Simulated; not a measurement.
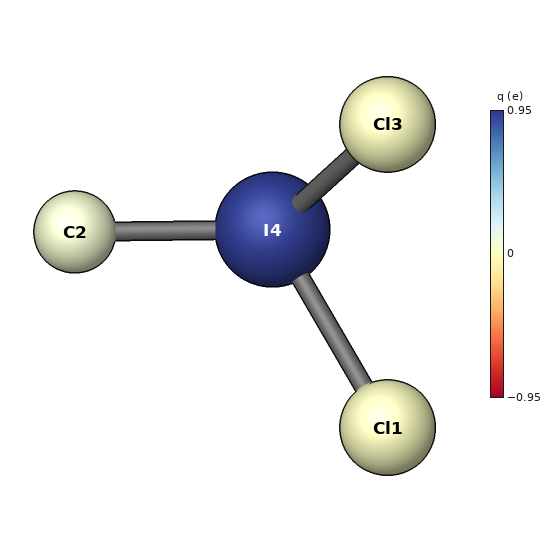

Atoms are coloured by their Mulliken charges. The species has charge +1 and is a spin singlet. The computed structure is the end point of a PBE0-D4/def2-TZVP optimisation. No frequency run is at hand to confirm it as a minimum. Method: RKS PBE0-D4/def2-TZVP, core potentials on I.

List the Mulliken charges.

```json
{"atom": "Cl1", "value (e)": "0.01"}
{"atom": "C2", "value (e)": "0.06"}
{"atom": "Cl3", "value (e)": "0.01"}
{"atom": "I4", "value (e)": "0.91"}
```

Mulliken values depend strongly on the basis set and can even reverse the polarity of a bond.

Cost: the PBE0-D4/def2-TZVP run behind this (4 atoms in its input) took 66 s of wall time on 2 threads of AMD EPYC 7R13. The host was shared, so the time is rough. The program was a development build.
